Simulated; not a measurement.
# SnS2 (2H monolayer): band edges against the vacuum level

Aim: where the band edges of SnS2 (2H monolayer) lie below the vacuum, level by level.

Calculated with an electronic-structure code; density functionals and G0W0, plane waves, PAW, Coulomb interaction cut off across the vacuum.

**1. Starting point**

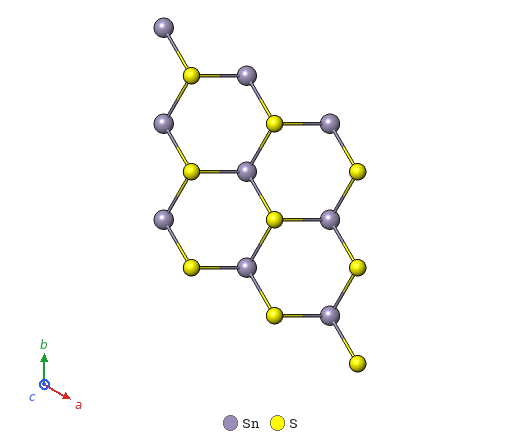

The starting structure, seen from above (tin purple, sulfur yellow). 3×3×1 cells are drawn.

The cell holds 3 atoms: 1 Sn and 2 S. Cell: a = 3.614 Å, b = 3.614 Å, c = 29.700 Å, α = 90.0°, β = 90.0°, γ = 120.0°. Vacuum lies along c.

The structure was relaxed with PBE. The runs that relaxed it are not among those shown. The Coulomb interaction is cut off across the vacuum.

**2. PBE, 6×6×1 mesh**

Levels along a band path, at the cheap level, show where the edges lie and whether the meshes to come will hold them.

This step: DFT, PBE, plane waves, PAW; PAW set soft_1.

input.yaml

```yaml
crystal:
  lattice:
    - [3.614401902, 0.0, 0.0]
    - [-1.807200951, 3.1301638666, 0.0]
    - [0.0, 0.0, 29.7]
  atoms:
    - { symbol: Sn, position: [0.3333333333, 0.6666666667, 0.5] }
    - { symbol: S, position: [0.6666666667, 0.3333333333, 0.5544052191] }
    - { symbol: S, position: [0.6666666667, 0.3333333333, 0.4455947809] }
  periodic: [true, true, false]
kpoints:
  mp_grid: { grid: [6, 6, 1] }
  band_path:
    path:
      - [0, 0, 0]
      - [0.5, 0, 0]
      - [0.3333333333333, 0.3333333333333, 0]
      - [0, 0, 0]
    npoints: 10
hamiltonian:
  xc: pbe
  pseudopotentials: { kind: paw, paw: { folder: soft_1 } }
scf:
  occupations: { method: fermi_dirac, width: 0.02 }
  n_extra_bands: 5
output:
  eigenvalues: true
  forces: true
  stress: true
  write_density: true
  write_potential: true
  elf: true
  volumetric_format: npy
```

The run is started by

```console
$ dft run input.yaml --threads 4 --pin off --max-ram 17510MiB --backend cpu --events-out ev --progress --plain --runs-dir out
```

Numbers of over 12 decimals in the logs are rounded to 6 here.

The program printed:

```text
scf.n_extra_bands = 5 over 13 filled bands (N_el = 26.0): the run solves 18 bands
Engine: dft, aarch64-unknown-linux-gnu
Pseudopotentials: kind: paw
Pseudopotential: Sn, paw, valence charge 14, recommended cutoff 420 eV (normal), soft_1/Sn.paw
Pseudopotential: S, paw, valence charge 6, recommended cutoff 420 eV (normal), soft_1/S.paw
Functional definition: PBE
  parameter kappa = 0.804
  parameter beta = 0.066725
  exchange = pbe_x(kappa = kappa, mu = beta*pi^2/3)
  correlation = pbe_c(beta = beta)
Crystal: 3 atoms, lattice volume = 336.016 Å³
Basis set: ecut = 420 eV, 6435 PW (Γ), exchange–correlation on 50×50×400 points (8 copies of the dense FFT grid, shifted against one another)
Bands: 18, of which v1, the nominal top of the filled ones, is band 13 counted from 1 (12 counted from 0)
Symmetry: 12 space group operations
Space group: P-6m2 (ITA 187), of the structure as read, at distance tolerance 7.0e-5 Å
k-points: 7 of 36 (time reversal used)
Non-local potential: Sn, projectors of the file, l = 0: 2, l = 1: 2, l = 2: 2, l = 3: 1
Non-local potential: S, projectors of the file, l = 0: 2, l = 1: 2, l = 2: 1
PAW form: soft (Blöchl's): semilocal exchange-correlation on the pseudo side does not see the compensation charge
PAW one-centre angular grid: Sn, 590 points (default); XC on 64 Gauss nodes
PAW one-centre angular grid: S, 110 points (default); XC on 64 Gauss nodes
Initial density: superposition of atomic densities (neutral atoms: chi_scale 0, normalization atom)
Initial wavefunctions: pseudopotential atomic-orbital guess
Functional: x = pbe(κ = 0.804, μ = 0.219515), c = pbe(β = 0.066725)
SCF iter   1: F=—  HF=-7829.341204 eV  |F-HF|=—  |Δ(HF+E_count)|=         —  Δρ=1.88e-2  dr2=2.28e0  ethr=3.10e-3  ⟨swp⟩=19.3  Hψ=1419  notcnv=0
preconditioner: auto → none  [insulator: Δε(μ)=1.311 eV  Ē_g=15.742 eV  σ=0.020 eV  W_gap=1.00  n_scr=16 (ndim 8)  ℏωp=10.3 eV  f_vac=0.756  D(μ)=0.00/eV (n_scr^D=0)  ε∞_Penn≈1.4]
SCF iter   2: F=—  HF=-7828.887835 eV  |F-HF|=—  |Δ(HF+E_count)|=   4.53e-1  Δρ=1.01e-2  dr2=8.55e-1  ethr=3.10e-3  ⟨swp⟩=5.3  Hψ=430  notcnv=0  defer=7
SCF iter   3: F=—  HF=-7828.699346 eV  |F-HF|=—  |Δ(HF+E_count)|=   1.88e-1  Δρ=4.77e-3  dr2=8.28e-2  ethr=3.10e-3  ⟨swp⟩=4.4  Hψ=282  notcnv=0  defer=6
SCF iter   4: F=—  HF=-7828.688779 eV  |F-HF|=—  |Δ(HF+E_count)|=   1.06e-2  Δρ=1.93e-3  dr2=7.88e-3  ethr=3.18e-4  ⟨swp⟩=4.1  Hψ=282  notcnv=0  defer=6
SCF iter   5: F=—  HF=-7828.689289 eV  |F-HF|=—  |Δ(HF+E_count)|=   5.10e-4  Δρ=2.54e-4  dr2=1.93e-4  ethr=3.03e-5  ⟨swp⟩=3.4  Hψ=248  notcnv=0  defer=6
SCF iter   6: F=—  HF=-7828.689327 eV  |F-HF|=—  |Δ(HF+E_count)|=   3.80e-5  Δρ=5.97e-5  dr2=1.40e-5  ethr=7.42e-7  ⟨swp⟩=3.3  Hψ=260  notcnv=0  defer=6
SCF iter   7: F=—  HF=-7828.689356 eV  |F-HF|=—  |Δ(HF+E_count)|=   2.93e-5  Δρ=1.54e-5  dr2=1.18e-6  ethr=5.37e-8  ⟨swp⟩=3.4  Hψ=289  notcnv=0  defer=6
SCF iter   8: F=—  HF=-7828.689356 eV  |F-HF|=—  |Δ(HF+E_count)|=   2.15e-7  Δρ=6.73e-6  dr2=2.26e-7  ethr=4.55e-9  ⟨swp⟩=3.1  Hψ=229  notcnv=0  defer=6
SCF iter   9: F=-7828.689356 eV  HF=-7828.689356 eV  |F-HF|=6.07e-9  |Δ(HF+E_count)|=   5.94e-8  Δρ=1.15e-6  dr2=7.77e-9  ethr=3.85e-10  ⟨swp⟩=26.4  Hψ=1450  notcnv=0
SCF 1 converged in 9 iterations: F = -7828.689356 eV  dr2 = 7.77e-9
[...]
NSCF: frozen V_eff on 31 k-points
SCF converged after 9 iterations
Free energy (F): -7828.689356 eV
Harris-Foulkes:  -7828.689356 eV  (|F-HF|=6.07e-9)
Internal energy: -7828.689356 eV  (E = F + TS)
E sigma→0 (E₀):  -7828.689356 eV
Fermi energy:    -6.034174 eV
--- Per-component energies (eV) ---
  E_band       = -461.501150
  E_kinetic    = 377.320549
  E_local      = -33893.566974  (includes V_loc(G=0)·N_el)
  E_nonlocal   = 214.194384
  E_hartree    = 16714.657498
  E_xc         = -301.353660
  E_vxc        = -242.723482  (∫ρ·V_xc dr)
  E_paw        = -5588.718758  (= ΣΔE_a)
  E_vpaw       = -346.033857  (= ΣTr[D̂ρ^β])
  E_aug_tail   = 0.000295  (compensation charges beyond the density's cutoff)
  E_ewald      = 14648.777310
  E_smearing   = -0.000000  (= −TS)
  E_closure    = -0.000000  (closes the sum)
  Σ components = -7828.689356   (vs F -7828.689356, Δ=0.00e0)
--- Forces (eV/Å), atoms counted from 1 ---
  atom   1  Sn     0.00000000    -0.00000000     0.00000000
  atom   2  S      0.00000000     0.00000000     0.00005881
  atom   3  S      0.00000000     0.00000000    -0.00005881
  max |Σ_I F_I| component: 5.09e-17 eV/Å
--- 2D stress c σ (N/m, compression-positive) ---
        0.048792      -0.000000       0.000000
        0.000000       0.048792       0.000000
        0.000000       0.000000       0.000000
  P = ½ c Tr σ = 0.0488 N/m
--- Band table (eV; the first three rows and the last of 7) ---
  k-point 0: bands = [... 9 lower, -7.1877, -7.1877, -6.4198, -6.4198, -5.3253, -1.8456 (-1.8456°), -1.3831, -1.3831, ... 1 higher]
  k-point 1: bands = [... 9 lower, -7.9866, -7.6377, -7.3004, -6.5919, -4.5088, -2.3376, -0.9194 (-0.9194°), -0.8854, ... 1 higher]
  k-point 2: bands = [... 9 lower, -9.5598, -8.3467, -6.9975, -6.8996, -5.0883, -3.1913, -1.1197, -0.6485, ... 1 higher]
  k-point 6: bands = [... 9 lower, -9.9405, -9.5537, -8.5721, -6.5713, -4.8018, -3.4637, 0.2684, 0.5325, ... 1 higher]
  ° read free of the cell's end (the report's vacuum.weakly_bound_levels)
```

Run time: 3.8 s. Hardware: 4 threads of Arm Neoverse V1, shared host; peak memory 0.54 GiB; 14 s of CPU time.

Numbers from this step:

```yaml
filled_bands: 13
gap: 0.7794 eV
valence_top_at: Γ
conduction_bottom_at: M
least_direct_gap: 1.065 eV
cell_height: 29.70 Å
thickness_between_outer_atoms: 3.232 Å
ionisation_potential_top_face: 6.420 eV
electron_affinity_top_face: 5.640 eV
```

The gap is indirect, with the least direct gap 0.29 eV higher.

Planar mean of the electrostatic potential energy against height above the sheet's middle:

| height above the sheet's middle (Å) | planar mean of the electrostatic potential energy (eV) |
| --- | --- |
| -5 | -0.00126 |
| -4 | -0.0257 |
| -3 | -0.561 |
| -2 | -9.21 |
| -1 | -10.2 |
| 0 | -12.2 |
| 1 | -10.2 |
| 2 | -9.21 |
| 3 | -0.561 |
| 4 | -0.0257 |
| 5 | -0.00126 |

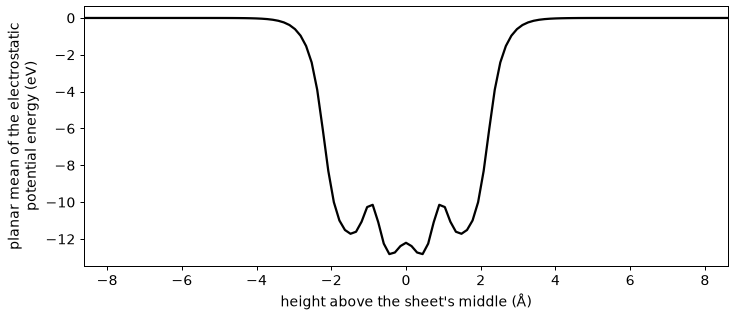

Planar mean of the electrostatic potential energy against height above the sheet's middle.

**3. HSE06, 6×6×1 mesh**

HSE06 mixes in a quarter of exact exchange at short range. Exchange couples all pairs of k points, which makes a full band path dear, so levels are read on the mesh and at chosen points.

This step: DFT, HSE06, plane waves, PAW; PAW set soft_1.

input.yaml, as its differences from that of step 2:

```diff
@@ -13,18 +13,13 @@
   band_path:
-    path:
-      - [0, 0, 0]
-      - [0.5, 0, 0]
-      - [0.3333333333333, 0.3333333333333, 0]
-      - [0, 0, 0]
-    npoints: 10
+    path: [[0.0, 0.0, 0.0], [0.5, 0.0, 0.0], [0.3333333333, 0.3333333333, 0.0]]
+    npoints: 1
 hamiltonian:
-  xc: pbe
+  xc: hse06
   pseudopotentials: { kind: paw, paw: { folder: soft_1 } }
 scf:
-  occupations: { method: fermi_dirac, width: 0.02 }
+  occupations: { method: fixed }
   n_extra_bands: 5
+  convergence: { dr2_threshold: 1.0e-10 }
 output:
   eigenvalues: true
-  forces: true
-  stress: true
   write_density: true
```

The program printed:

```text
[...]
davidson cushion auto → on  (no smearing: the cushion is to keep the highest requested band from converging to the state above it; pin scf.eigensolver.cushion to override)
Crystal: 3 atoms, lattice volume = 336.016 Å³
Basis set: ecut = 420 eV, 6435 PW (Γ)
Bands: 18, of which v1, the nominal top of the filled ones, is band 13 counted from 1 (12 counted from 0)
[... 1 set-up line left out ...]
[...]
k-points: 7 of 36 (time reversal used)
[...]
iter 1 solved again at ethr=9.29e-3 eV; its pass at ethr=1.00e-1 eV (dr2=2.42e0 eV) is discarded
[...]
SCF iter   6: F=-7828.688458 eV  HF=-7828.688459 eV  |F-HF|=1.31e-6  |Δ(HF+E_count)|=   8.31e-5  Δρ=8.52e-5  dr2=1.19e-5  ethr=1.05e-6  ⟨swp⟩=4.9  Hψ=429  notcnv=0  defer=4
SCF 1 stopped early in 6 iterations: F = -7828.688458 eV  dr2 = 1.19e-5
[...]
hybrid SCF converged: 2 outer / 12 inner (+6 warm-up), last move |dexx| = 4.98e-7 eV, tail = 6.20e-9 eV
Stability not checked: this state was not tested for a lower state beside it, because the functional holds exact exchange (a hybrid, or Hartree-Fock), whose exchange loop this test does not read (fock_operator; see scf.lower_state_search)
Free energy (F): -7833.758216 eV
Frozen-core exchange: fock
[...]
Internal energy: -7833.758216 eV  (E = F + TS)
E sigma→0 (E₀):  -7833.758216 eV
Fermi energy:    -6.992646 eV
[...]
--- Band table (eV; the first three rows and the last of 7) ---
  k-point 0: bands = [... 9 lower, -7.8485, -7.8485, -6.9926, -6.9926, -5.1552, -1.4918, -0.9717, -0.9717, ... 1 higher]
  k-point 1: bands = [... 9 lower, -8.7654, -8.3378, -7.9880, -7.1832, -4.2844, -2.0183, -0.4634, -0.4424, ... 1 higher]
  k-point 2: bands = [... 9 lower, -10.4491, -9.1169, -7.7177, -7.5246, -4.8932, -2.9507, -0.7158, -0.1219, ... 1 higher]
  k-point 6: bands = [... 9 lower, -10.8625, -10.4923, -9.3570, -7.2604, -4.5558, -3.2014, 0.8577, 1.1076, ... 1 higher]
  the weakly bound empty levels are not read free of the cell's end (exact_exchange)
```

Run time: 50 s. Hardware: 4 threads; peak memory 4.1 GiB; 3.1 min of CPU time.

This step gave:

```yaml
gap: 1.508 eV
valence_top_at: Γ
conduction_bottom_at: M
least_direct_gap: 1.837 eV
cell_height: 29.70 Å
thickness_between_outer_atoms: 3.232 Å
ionisation_potential_top_face: 6.993 eV
electron_affinity_top_face: 5.485 eV
exact_exchange_fraction: 0.25
```

The gap stands +0.73 eV against PBE.

**4. PBE0, 6×6×1 mesh**

PBE0 differs from HSE06 by long-range exchange, so the pair shows what that tail is worth.

This step: DFT, PBE0, plane waves, PAW; PAW set soft_1.

input.yaml, as its differences from that of step 3:

```diff
@@ -16,3 +16,3 @@
 hamiltonian:
-  xc: hse06
+  xc: pbe0
   pseudopotentials: { kind: paw, paw: { folder: soft_1 } }
@@ -21,8 +21,3 @@
   n_extra_bands: 5
-  convergence: { dr2_threshold: 1.0e-10 }
 output:
   eigenvalues: true
-  write_density: true
-  write_potential: true
-  elf: true
-  volumetric_format: npy
```

The program printed:

```text
[...]
Crystal: 3 atoms, lattice volume = 336.016 Å³
Basis set: ecut = 420 eV, 6435 PW (Γ)
Bands: 18, of which v1, the nominal top of the filled ones, is band 13 counted from 1 (12 counted from 0)
[... 1 set-up line left out ...]
[...]
k-points: 7 of 36 (time reversal used)
[...]
k-point 0: bands = [... 9 lower, -8.2037, -8.2037, -7.3610, -7.3610, -4.8409, -1.1555, -0.6070, -0.6070, ... 1 higher]
  k-point 1: bands = [... 9 lower, -9.1550, -8.7003, -8.3757, -7.5532, -3.9453, -1.6623, -0.1203, -0.0691, ... 1 higher]
  k-point 2: bands = [... 9 lower, -10.8532, -9.4907, -8.1041, -7.8960, -4.5513, -2.5962, -0.3560, 0.2581, ... 1 higher]
  k-point 6: bands = [... 9 lower, -11.2676, -10.8885, -9.7556, -7.6415, -4.1940, -2.8450, 1.2440, 1.4851, ... 1 higher]
  the weakly bound empty levels are not read free of the cell's end (exact_exchange)
[key lines of the parts left out:]
Free energy (F): -7833.392323 eV
Fermi energy:    -7.360956 eV
```

Run time: 48 s. Hardware: 4 threads; peak memory 4.1 GiB; 2.9 min of CPU time.

Numbers from this step:

| Quantity | Value |
| --- | --- |
| gap | 2.214 eV |
| valence top at | Γ |
| conduction bottom at | M |
| least direct gap | 2.520 eV |
| ionisation potential (top face) | 7.361 eV |
| electron affinity (top face) | 5.147 eV |

The gap stands +1.43 eV against PBE.

**5. G0W0@PBE, 120 bands, 6×6×1 mesh**

G0W0 replaces the xc potential by the self-energy, built once from these orbitals. Only a window of levels is corrected, while the sums run over the empty bands that the input names. This step takes PAW set soft_1 files.

This step: G0W0 on PBE, plane waves, PAW; PAW set soft_1.

input.yaml, as its differences from that of step 4:

```diff
@@ -12,7 +12,4 @@
   mp_grid: { grid: [6, 6, 1] }
-  band_path:
-    path: [[0.0, 0.0, 0.0], [0.5, 0.0, 0.0], [0.3333333333, 0.3333333333, 0.0]]
-    npoints: 1
 hamiltonian:
-  xc: pbe0
+  xc: pbe
   pseudopotentials: { kind: paw, paw: { folder: soft_1 } }
@@ -20,4 +17,7 @@
   occupations: { method: fixed }
-  n_extra_bands: 5
-output:
-  eigenvalues: true
+gw:
+  n_empty_bands: 107
+  ecut_chi: 27.0
+  qp_bands: [v2, c2]
+  qp_kpoints: band_edges
+  screening: { model: contour_deformation }
```

The program printed:

```text
[...]
Crystal: 3 atoms, lattice volume = 336.016 Å³
Basis set: ecut = 420 eV, 6435 PW (Γ)
Bands: 17, of which v1, the nominal top of the filled ones, is band 13 counted from 1 (12 counted from 0)
[... 1 set-up line left out ...]
[...]
k-points: 7 of 36 (time reversal used)
[...]
1    15     -2.3373    -7.8842    -3.5897   -12.5009  0.7505    -1.2736    -1.3103  root
[...]
6    12     -8.5719   -16.9960     2.8131   -13.9004  0.6720    -8.8560    -8.8543  root
     6    13     -6.5711   -18.0599     2.5850   -15.2609  0.7180    -6.7868    -6.7852  root
     6    14     -4.8016   -11.1857    -2.6725   -15.0678  0.7399    -3.5261    -3.5920  root
     6    15     -3.4635    -8.0401    -3.2765   -12.2740  0.7427    -2.4689    -2.5061  root
[key lines of the parts left out:]
SCF converged after 9 iterations
Free energy (F): -7828.689361 eV
Fermi energy:    -6.419603 eV
```

Elapsed: 25 s, on 4 threads; peak memory 1 GiB; 94 s of CPU time.

Numbers from this step:

```yaml
bands_summed: 120
plane_waves_in_the_screening_matrix: 127
g0w0_gap_on_the_mesh: 1.941 eV
k_of_the_valence_top: 0, 0, 0
k_of_the_conduction_bottom: 0, -0.5, 0
starting_gap_on_the_mesh: 0.7794 eV
least_direct_g0w0_gap_on_the_computed_points: 2.188 eV
```

The gap on the mesh goes from 0.78 eV to 1.94 eV, a correction of +1.16 eV. Between the two edge states, bare exchange in place of the xc potential would open the gap by 5.68 eV, and correlation takes back 4.51 eV.

**6. G0W0@PBE, 315 bands, 6×6×1 mesh**

Bands and screening cutoff are moved together, since each hides the error of the other.

input.yaml, as its differences from that of step 5:

```diff
@@ -18,4 +18,4 @@
 gw:
-  n_empty_bands: 107
-  ecut_chi: 27.0
+  n_empty_bands: 302
+  ecut_chi: 54.0
   qp_bands: [v2, c2]
```

The program printed:

```text
[...]
Crystal: 3 atoms, lattice volume = 336.016 Å³
Basis set: ecut = 420 eV, 6435 PW (Γ)
Bands: 17, of which v1, the nominal top of the filled ones, is band 13 counted from 1 (12 counted from 0)
[... 1 set-up line left out ...]
[...]
k-points: 7 of 36 (time reversal used)
[...]
1    15     -2.3373    -7.8842    -3.8908   -12.5009  0.7495    -1.5957    -1.6114  root
[...]
6    12     -8.5719   -16.9960     2.6171   -13.9004  0.6648    -9.0510    -9.0504  root
     6    13     -6.5711   -18.0599     2.3309   -15.2609  0.7089    -7.0471    -7.0392  root
     6    14     -4.8016   -11.1857    -2.9725   -15.0678  0.7326    -3.8622    -3.8920  root
     6    15     -3.4635    -8.0401    -3.5283   -12.2740  0.7382    -2.7392    -2.7579  root
[key lines of the parts left out:]
SCF converged after 9 iterations
Free energy (F): -7828.689361 eV
Fermi energy:    -6.419603 eV
```

Run time: 2 min. Hardware: 4 threads; peak memory 2.7 GiB.

This step gave:

- bands summed: 315
- plane waves in the screening matrix: 299
- G0W0 gap on the mesh: 1.931 eV
- k of the valence top: 0, 0, 0
- k of the conduction bottom: 0, -0.5, 0
- starting gap on the mesh: 0.7794 eV
- least direct G0W0 gap on the computed points: 2.199 eV

Against the run with 6×6×1 mesh, 107 empty bands, screening to 27 eV, PAW set soft_1 files, the gap moves by −0.010 eV.

**7. G0W0@PBE, 664 bands, 6×6×1 mesh**

input.yaml, as its differences from that of step 6:

```diff
@@ -17,5 +17,6 @@
   occupations: { method: fixed }
+  convergence: { dr2_threshold: 1.0e-10 }
 gw:
-  n_empty_bands: 302
-  ecut_chi: 54.0
+  n_empty_bands: 651
+  ecut_chi: 90.0
   qp_bands: [v2, c2]
```

The program printed:

```text
[...]
Crystal: 3 atoms, lattice volume = 336.016 Å³
Basis set: ecut = 420 eV, 6435 PW (Γ)
Bands: 17, of which v1, the nominal top of the filled ones, is band 13 counted from 1 (12 counted from 0)
[... 1 set-up line left out ...]
[...]
k-points: 7 of 36 (time reversal used)
[...]
1    15     -2.3374    -7.8843    -4.0716   -12.5010  0.7476    -1.7865    -1.7923  root
[...]
6    12     -8.5719   -16.9960     2.4582   -13.9004  0.6588    -9.2125    -9.2093  root
     6    13     -6.5712   -18.0599     2.1008   -15.2609  0.7044    -7.2890    -7.2694  root
     6    14     -4.8016   -11.1858    -3.1993   -15.0678  0.7284    -4.1041    -4.1188  root
     6    15     -3.4635    -8.0401    -3.6891   -12.2740  0.7359    -2.9079    -2.9188  root
[key lines of the parts left out:]
SCF converged after 11 iterations
Free energy (F): -7828.689361 eV
Fermi energy:    -6.419656 eV
```

Wall time 10 min (4 threads); peak memory 7.5 GiB.

This step gave:

- bands summed: 664
- plane waves in the screening matrix: 639
- G0W0 gap on the mesh: 1.963 eV
- k of the valence top: 0, 0, 0
- k of the conduction bottom: 0, -0.5, 0
- starting gap on the mesh: 0.7794 eV
- least direct G0W0 gap on the computed points: 2.234 eV

Against the run with 6×6×1 mesh, 302 empty bands, screening to 54 eV, PAW set soft_1 files, the gap moves by +0.03 eV.

**8. Edges on one scale**

Energies in eV below the vacuum level of the top face. Times are wall times on 4 threads of Arm Neoverse V1, shared host, good to a factor of about two.

```csv
level,mesh,ionisation potential,electron affinity,difference,time
PBE,6×6×1,6.42,5.64,0.78,3.8 s
HSE06,6×6×1,6.99,5.48,1.51,50 s
PBE0,6×6×1,7.36,5.15,2.21,48 s
"G0W0@PBE, 120 bands",6×6×1,6.47,4.53,1.94,25 s
"G0W0@PBE, 315 bands",6×6×1,6.76,4.83,1.93,2 min
"G0W0@PBE, 664 bands",6×6×1,7.00,5.04,1.96,10 min
```

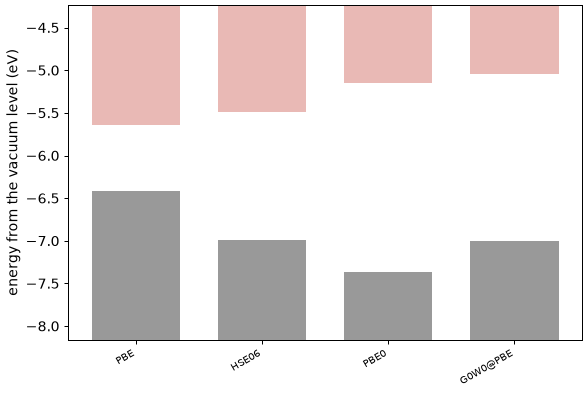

Valence (lower) and conduction (upper) bands against the vacuum level.

**9. What came out**

- PBE: IP 6.42 eV, EA 5.64 eV
- HSE06: IP 6.99 eV, EA 5.48 eV
- PBE0: IP 7.36 eV, EA 5.15 eV
- G0W0@PBE, 664 bands (short of the band limit): IP 7.00 eV, EA 5.04 eV
- estimated G0W0 limit: IP 7.22 eV, EA 5.23 eV
- known limits: not at the basis limit; coarse mesh for a sheet; no spin-orbit coupling

**Reading.** From 120 to 664 bands the ionisation potential grows by +0.53 eV while the gap changes by +0.02 eV. A line in one over the bands estimates limits of 7.22 eV and 5.23 eV; the pair below gives 6.93 eV for the first, so the estimate is still climbing and is likely low. Against PBE, G0W0 at that limit moves the valence edge by −0.80 eV and the conduction edge by +0.41 eV. Absolute G0W0 levels, the valence edge above all, usually converge more slowly with bands than the gap, and all values hold for this one mesh. The mesh in the plane is coarse for a sheet; gap and any exciton binding can still move on denser ones. The many-body steps are scalar-relativistic: spin-orbit coupling is not in them.

[Paths, hosts, dates, memory and timing lines, banners, echoed tables and standing remarks are left out of the program output.]

[Logs are printed without paths, hosts, clocks, repeated set-up lines and the standing remarks that a program may print on its own settings, such as how far it seeks lower states.]

[Runs of the session that timed out or met a known fault of the program may be left out.]

[Cells called generated may have been cut or substituted from an entry of the Crystallography Open Database or the Materials Project.]

[Hosts, paths, dates, database ids (printed as entryN), source tags and the programs' standing remarks are cut or masked in the printed files.]
